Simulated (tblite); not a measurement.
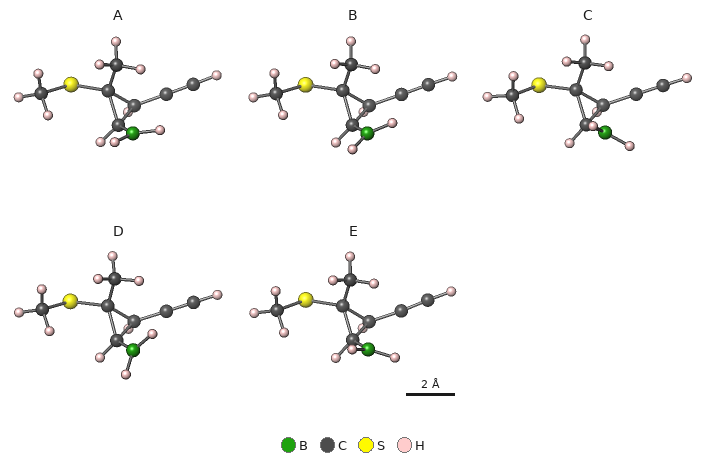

5 geometries from one relaxation of C7H11BS, in shuffled order. The picture is a ball-and-stick view, seen at a tilt.

These are results of tblite, GFN2-xTB geometry optimisation, gas phase, not measurements. 

**Put them in the order of the run, from the start to the converged end.**

C, E, A, B, D. They are steps 0, 60, 71, 79, 124, at +10.5 kcal/mol, +3.58 kcal/mol, +2.61 kcal/mol, +1.35 kcal/mol relative to the last. The largest move after the best rigid fit is that of an H atom, 1.44 Å. Largest moves by element: H 1.44 Å, C 0.14 Å, B 0.11 Å, S 0.08 Å. Near-neighbour distances that change, for instance: B–C 1.621 → 1.537 Å, C–C 1.477 → 1.426 Å, C–C 1.539 → 1.492 Å, C–H 1.117 → 1.086 Å. Bond angles that change, for instance: B–C–C 117.8° → 122.8°, C–C–H 117.7° → 113.3°, C–S–C 95.7° → 99.7°. Groups turn about B–C by about 90°. The energy falls by 10.5 kcal/mol in 124 geometry steps. The run took 1.7 s on 1 thread of Arm Neoverse N1, on a shared host.
